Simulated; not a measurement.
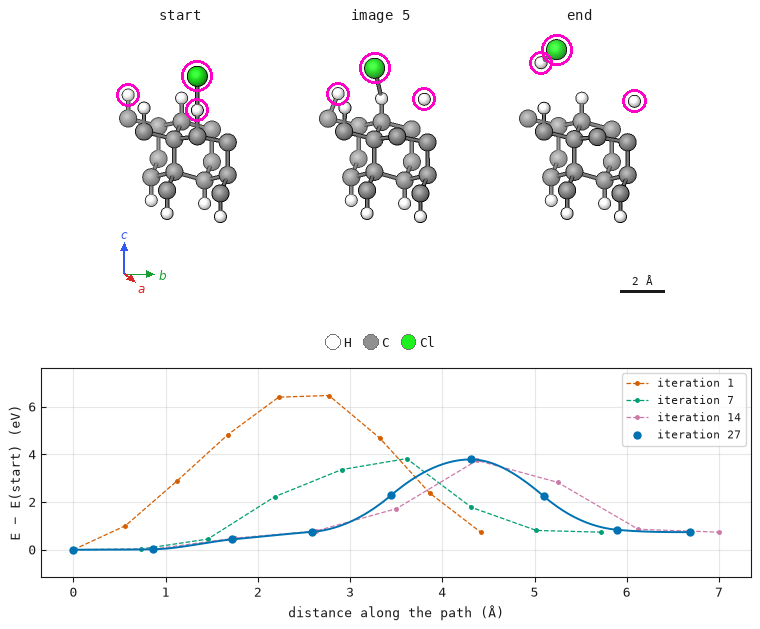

A nudged-elastic-band calculation for HCl on C(111), H-covered but for one site, underside capped with H (25 atoms in the cell). Images are numbered from 0 (start) to 8 (end). The plot follows the band through its iterations. A ball-and-stick model of the simulation cell, with the vacuum cut short (origin moved), seen slightly off an axis. The atoms that move most are ringed. Bonds to atoms that aren't drawn are left out.

Level of theory: DFT LDA, scalar-relativistic, plane waves, PAW. Settings: plane-wave cutoff 420 eV; k-point mesh 3 × 3 × 1; Gaussian smearing 0.02 eV; spin collinear; 12 atoms held fixed; 7 movable images; climbing image; force threshold 0.03 eV/Å; iteration limit 27; starting path by image-dependent pair potential.

Question: How did the profile develop, and is the result final?

Answer: The run is converged, with reservations. The band converged in 27 iterations. The climbing image converged on the top of the path. A check of its curvatures didn't confirm a first-order saddle. The first iteration put the highest image at 6.47 eV. The highest point, image 5, lies 3.79 eV above the start and 3.05 eV above the end; the end is at +0.74 eV relative to the start.

Limits of the set-up: the periodic images lie only 5.0 Å apart, so the values are limited by the cell's size.

PAW datasets: the set soft_1.

Time and hardware: the LDA path search behind this (25 atoms in its input) took 50 min (wall time) on 2 threads of Arm Neoverse V1, with a peak memory of 1.7 GiB. Launch command: `dft run input.yaml --threads 2 --pin off --max-ram 5120MiB --backend cpu --events-out ev --progress --plain --runs-dir out`. The host was shared, so the time is rough. The program was a development build.
